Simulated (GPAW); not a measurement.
## Run report: CH₃AlClN, property calculation

System: CH₃AlClN, SMILES C#[N+][AlH2-][Cl].
Method: LDA (PW92)/real-space grid, RKS, scalar-relativistic datasets (GPAW 26.7.0).

The geometry comes from this level: GFN2-xTB.

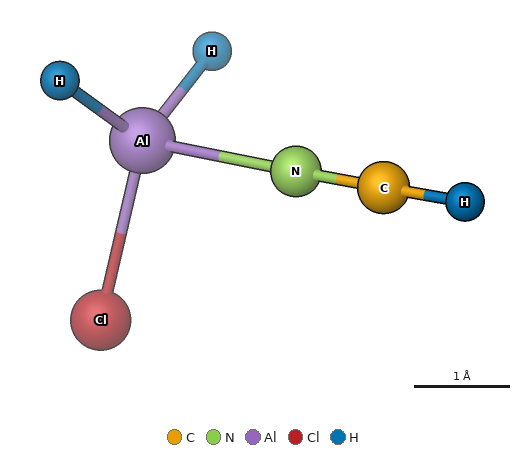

Figure 1. The structure as given in the input (ball-and-stick view, seen at a tilt). Sticks mark near contacts. Bond lengths as drawn: Al–Cl 2.04 Å, Al–H 1.55 Å, Al–N 2.02 Å, C–H 1.06 Å and C–N 1.14 Å.

## Input file (sp.py)
```python
import numpy as np
from ase import Atoms
from ase.units import Debye
from gpaw import GPAW

molecule = Atoms(["C", "N", "Al", "Cl", "H", "H", "H"],
    positions=[[ -0.677630,  -1.157530,  -1.371100],
               [ -0.265780,  -0.496330,  -0.540090],
               [  0.501570,   0.676920,   0.919480],
               [ -0.572470,   2.388010,   0.667960],
               [ -1.056370,  -1.778880,  -2.141480],
               [  0.118150,  -0.267100,   2.084790],
               [  1.952540,   0.634910,   0.380440]])
molecule.center(vacuum=4.5)

calc = GPAW(mode="fd", h=0.2, xc="LDA", maxiter=100, txt="-")
molecule.calc = calc

energy = molecule.get_potential_energy()
print(f"Energy                  {energy:.5f} eV")
forces = molecule.get_forces()
print("Forces (eV/Ang)")
for symbol, f in zip(molecule.symbols, forces):
    print(f'{symbol:2} {f[0]:9.4f} {f[1]:9.4f} {f[2]:9.4f}')
dipole = molecule.get_dipole_moment() / Debye
print(f"Dipole = {np.linalg.norm(dipole):.3f} D")
homo, lumo = calc.get_homo_lumo()
print(f"HOMO = {homo:.3f} eV")
print(f"LUMO: {lumo:.3f} eV")
print(f"Gap = {lumo - homo:.3f} eV")
```

Hardware: 1 thread of Arm Neoverse V1, 24 GiB of memory available, shared host.

Run as:
```bash
python sp.py
```

## The program's output
```
__  _  _
 | _ |_)|_||  |
 |__||  | ||/\| - 26.7.0

units:  Angstrom and eV
cores:  1
OpenMP: False

Versions:
  Python: 3.12.14
  ASE:    3.29.0
  Numpy:  2.5.5
  Scipy:  1.18.1
  Libxc:  7.0.0

        _gpaw.cpython-312-aarch64-linux-gnu.so

Input parameters:
  mode=FD(),
  h=0.2,
  maxiter=100,
  xc=XC(name='LDA')

Diagonalizing LCAO Hamiltonian
Converting LCAO to fd mode
         .-----------------------------.
        /|                             |
       / |                             |
      /  |                             |
     /   |                             |
    /    |                             |
   /     |                             |
  /      |                             |
 *       |                             |
 |       |                             |
 |       |         Hl                  |
 |       |          Al  H              |
 |       |                             |
 |       |        N                    |
 |       |                             |
 |       |      C                      |
 |       .-----H-----------------------.
 |      /                             /
 |     /                             /
 |    /                             /
 |   /                             /
 |  /                             /
 | /                             /
 |/                             /
 *-----------------------------*

Atoms  # Å, Bohr magnetons
|   | symbol |        x |        y |        z |    initial magnetic moments |
|---|--------|----------|----------|----------|-----------------------------|
| 0 |      C | 4.878740 | 5.121350 | 5.270380 | ( 0.0000,  0.0000,  0.0000) |
| 1 |      N | 5.290590 | 5.782550 | 6.101390 | ( 0.0000,  0.0000,  0.0000) |
| 2 |     Al | 6.057940 | 6.955800 | 7.560960 | ( 0.0000,  0.0000,  0.0000) |
| 3 |     Cl | 4.983900 | 8.666890 | 7.309440 | ( 0.0000,  0.0000,  0.0000) |
| 4 |      H | 4.500000 | 4.500000 | 4.500000 | ( 0.0000,  0.0000,  0.0000) |
| 5 |      H | 5.674520 | 6.011780 | 8.726270 | ( 0.0000,  0.0000,  0.0000) |
| 6 |      H | 7.508910 | 6.913790 | 7.021920 | ( 0.0000,  0.0000,  0.0000) |

Unit cell  # Å
| periodic |         x |         y |         z |   lengths |    angles |
|----------|-----------|-----------|-----------|-----------|-----------|
|       no | 12.008910 |  0.000000 |  0.000000 | 12.008910 | 90.000000 |
|       no |  0.000000 | 13.166890 |  0.000000 | 13.166890 | 90.000000 |
|       no |  0.000000 |  0.000000 | 13.226270 | 13.226270 | 90.000000 |

Number of symmetries: 1
Symmetry operations  # r_c * U_cc + t_c -> r_c
|   | kind |            matrix            |
|---|------|------------------------------|
| 0 |  E   |  1, 0, 0,  0, 1, 0,  0, 0, 1 |

BZ-sampling:
  Number of BZ points: 1
  Number of IBZ points: 1

  Monkhorst-Pack size: [1, 1, 1]
  Monkhorst-Pack shift: [0, 0, 0]

K-points  # in reciprocal-cell coordinates
|   |                                coordinates |     weight |
|---|--------------------------------------------|------------|
| 0 | (  0.00000000,   0.00000000,   0.00000000) | 1.00000000 |

Uniform wave function grid shape: (np.int64(59), np.int64(63), np.int64(67))
Spin-components: 1 (collinear spins)
Bands:           18
Projectors:      29
Spin-degeneracy: 2
Datatype:        float64

  Storage: CPU
  Wave functions: 35_861_616 bytes (35_861_616 per core)

Parallelization:
  kpt:    1
  domain: 1
  band:   1

Density:
  Valence electrons: 22.0
  Components: 1
  Grid points: [60 64 68]
  Charge: 0.0  # |e|

Potential:
  Grid points: [60 64 68]

species:
  C:
    name:    Carbon
    Z:       6.0
    valence: 4
    core:    2
    charge:  0.0  # [|e|]
    file:    C.LDA.gz
    compensation charges:
      type: gauss
      rc: 0.20  # [Å]
      lmax: 2
    cutoffs:
      filter: 1.14  # [Å]
      core: 1.14  # [Å]
    projectors
    | kind |    occ | energy [eV] | rcut [Å] |
    |------|--------|-------------|----------|
    |   2s |  2.000 |     -13.639 |    0.635 |
    |   2p |  2.000 |      -5.414 |    0.635 |
    |    s |        |      13.573 |    0.635 |
    |    p |        |      21.797 |    0.635 |
    |    d |        |       0.000 |    0.635 |

    Using partial waves for C as LCAO basis

  N:
    name:    Nitrogen
    Z:       7.0
    valence: 5
    core:    2
    charge:  0.0  # [|e|]
    file:    N.LDA.gz
    compensation charges:
      type: gauss
      rc: 0.18  # [Å]
      lmax: 2
    cutoffs:
      filter: 1.11  # [Å]
      core: 0.96  # [Å]
    projectors
    | kind |    occ | energy [eV] | rcut [Å] |
    |------|--------|-------------|----------|
    |   2s |  2.000 |     -18.420 |    0.603 |
    |   2p |  3.000 |      -7.237 |    0.529 |
    |    s |        |       8.791 |    0.603 |
    |    p |        |      19.974 |    0.529 |
    |    d |        |       0.000 |    0.577 |

    Using partial waves for N as LCAO basis

  Al:
    name:    Aluminium
    Z:       13.0
    valence: 3
    core:    10
    charge:  0.0  # [|e|]
    file:    Al.LDA.gz
    compensation charges:
      type: gauss
      rc: 0.34  # [Å]
      lmax: 2
    cutoffs:
      filter: 1.91  # [Å]
      core: 2.36  # [Å]
    projectors
    | kind |    occ | energy [eV] | rcut [Å] |
    |------|--------|-------------|----------|
    |   3s |  2.000 |      -7.830 |    1.085 |
    |   3p |  1.000 |      -2.783 |    1.085 |
    |    s |        |      19.382 |    1.085 |
    |    p |        |      24.428 |    1.085 |
    |    d |        |       0.000 |    1.085 |

    Using partial waves for Al as LCAO basis

  Cl:
    name:    Chlorine
    Z:       17.0
    valence: 7
    core:    10
    charge:  0.0  # [|e|]
    file:    Cl.LDA.gz
    compensation charges:
      type: gauss
      rc: 0.25  # [Å]
      lmax: 2
    cutoffs:
      filter: 1.40  # [Å]
      core: 1.49  # [Å]
    projectors
    | kind |    occ | energy [eV] | rcut [Å] |
    |------|--------|-------------|----------|
    |   3s |  2.000 |     -20.688 |    0.794 |
    |   3p |  5.000 |      -8.701 |    0.794 |
    |    s |        |       6.523 |    0.794 |
    |    p |        |      18.511 |    0.794 |
    |    d |        |       0.000 |    0.794 |

    Using partial waves for Cl as LCAO basis

  H:
    name:    Hydrogen
    Z:       1.0
    valence: 1
    core:    0
    charge:  0.0  # [|e|]
    file:    H.LDA.gz
    compensation charges:
      type: gauss
      rc: 0.15  # [Å]
      lmax: 2
    cutoffs:
      filter: 0.85  # [Å]
      core: 0.53  # [Å]
    projectors
    | kind |    occ | energy [eV] | rcut [Å] |
    |------|--------|-------------|----------|
    |   1s |  1.000 |      -6.353 |    0.476 |
    |    s |        |      20.858 |    0.476 |
    |    p |        |       0.000 |    0.476 |

    Using partial waves for H as LCAO basis

Reference energy: -21623.614797  # eV

eigensolver:
  PPCG
  Converge bands: occupied
  niter=2

density mixing:
  MSR1-Mixer
  Pratt-step length: 0.05
  Maximum mixing coefficient: 0.75
  Old densities: 10
  SVD Regularization: 0.005
  Good broyden scale: 1.0
  Trust region scale: 1.0
  Backstep threshold: 4.0
  History deletion threshold: 6.0
  Fourier metric: weight=20.0, sigma=0.015

occupation numbers:
  # Zero width

FastPoissonSolver using
    Stencil: 6*3+1=19 point O(h^6) finite-difference Laplacian
    FFT axes: []
    FST axes: [np.int64(0), np.int64(1), np.int64(2)]

xc functional:
  name: None
interpolation: tri-quintic # 5. degree polynomial

Initialization done in: 1.673 s

convergence criteria:
- Maximum [total energy] change in last 3 cyles: 0.0005 eV / valence electron
- Maximum integral of absolute [dens]ity change: 0.0001 electrons / valence electron
- Maximum integral of absolute [eigenst]ate change: 4e-08 eV^2 / valence electron
maximum number of iterations: 100

SCF iterations
|iter     |     time |      energy | eigst |  dens |
|---------|----------|-------------|-------|-------|
|iter:   1| 00:00:03 |  -38.827097 | +1.14 |       |
|iter:   2| 00:00:04 |  -38.419305 | -0.03 | -0.69 |
|iter:   3| 00:00:05 |  -35.864152 | +0.27 | -0.73 |
|iter:   4| 00:00:07 |  -35.555271 | +0.02 | -1.14 |
|iter:   5| 00:00:08 |  -35.427811 | -0.73 | -1.41 |
|iter:   6| 00:00:09 |  -35.426762 | -1.51 | -1.76 |
|iter:   7| 00:00:10 |  -35.427333c| -2.52 | -2.28 |
|iter:   8| 00:00:11 |  -35.427420c| -3.44 | -2.72 |
|iter:   9| 00:00:13 |  -35.427423c| -4.24 | -3.44 |
|iter:  10| 00:00:14 |  -35.427424c| -4.98 | -3.88 |
|iter:  11| 00:00:15 |  -35.427424c| -5.67 | -4.39c|
|iter:  12| 00:00:16 |  -35.427424c| -6.31 | -4.98c|
|iter:  13| 00:00:18 |  -35.427424c| -6.96 | -5.37c|
|iter:  14| 00:00:18 |  -35.427424c| -7.40c| -5.77c|

Converged in 14 steps
SCF loop duration: 16.247 s (1.161 s/step)
Energy contributions relative to reference atoms: (reference = -21623.614797)

Energy contributions:
  Kinetic:          48.569659
  Coulomb:         -51.025553
  Zero:              0.898846
  External:          0.000000
  Xc:              -33.870377
  Entropy:           0.000000
  Spinorbit:         0.000000
  ----------------------------
  Free energy:     -35.427424
  Extrapolated:    -35.427424

dipole moment: (-0.371888, -0.953884, -0.930041)  # |e|*Ang

Fermi level: -4.663
Eigenvalues  # (at kpt = [0.000, 0.000, 0.000])
| band index |      eig [eV] | occ [0-2] |
|------------|---------------|-----------|
|          0 |       -24.984 |     2.000 |
|        ... |               |           |
|          3 |       -13.354 |     2.000 |
|          4 |       -11.227 |     2.000 |
|          5 |       -11.208 |     2.000 |
|          6 |        -9.568 |     2.000 |
|          7 |        -7.856 |     2.000 |
|          8 |        -7.789 |     2.000 |
|          9 |        -7.394 |     2.000 |
|         10 |        -6.346 |     2.000 |
|         11 |        -2.979 |     0.000 |
|         12 |        -2.888 |     0.000 |
|         13 |        -0.591 |     0.000 |
|         14 |        -0.432 |     0.000 |
|         15 |        -0.121 |     0.000 |
|         16 |         0.536 |     0.000 |
|         17 |         0.831 |     0.000 |

Gap: 3.366 eV
Transition (v -> c):
  (s=0, k=0, n=10, [0.00, 0.00, 0.00]) -> (s=0, k=0, n=11, [0.00, 0.00, 0.00])
No difference between direct/indirect transitions
vacuum-level: 0.000  # V
Energy                  -35.42742 eV

Forces  # eV/Ang
|        x |        y |        z |
|----------|----------|----------|
|  0.05555 |  0.03996 |  0.07873 |  # C    0
|  0.11764 |  0.38841 |  0.53202 |  # N    1
|  0.34926 | -1.18987 | -0.25198 |  # Al   2
| -0.79319 |  1.24229 | -0.16023 |  # Cl   3
| -0.29618 | -0.49917 | -0.59173 |  # H    4
| -0.20041 | -0.28825 |  0.57358 |  # H    5
|  0.63771 |  0.11350 | -0.20922 |  # H    6

Force computation time: 0.068  # s
Forces (eV/Ang)
C     0.0555    0.0400    0.0787
N     0.1176    0.3884    0.5320
Al    0.3493   -1.1899   -0.2520
Cl   -0.7932    1.2423   -0.1602
H    -0.2962   -0.4992   -0.5917
H    -0.2004   -0.2883    0.5736
H     0.6377    0.1135   -0.2092
Dipole = 6.644 D
HOMO = -6.346 eV
LUMO: -2.979 eV
Gap = 3.366 eV
```

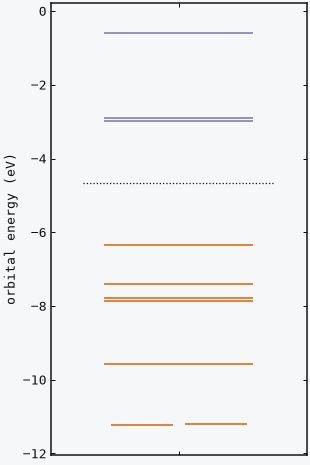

Figure 2. Orbital energies near the frontier; the dotted line parts filled from empty levels, and levels within 0.02 eV of each other stand side by side. Highest filled −6.35 eV, lowest empty −2.98 eV, 3.37 eV apart.

## Summary

- outcome: converged
- energy relative to the program's reference atoms: −35.4274 eV
- largest force: 1.483 eV/Å
- HOMO: −6.35 eV
- LUMO: −2.98 eV
- dipole moment: 6.64 D
- wall time: 19 s
- peak memory: 0.71 GiB
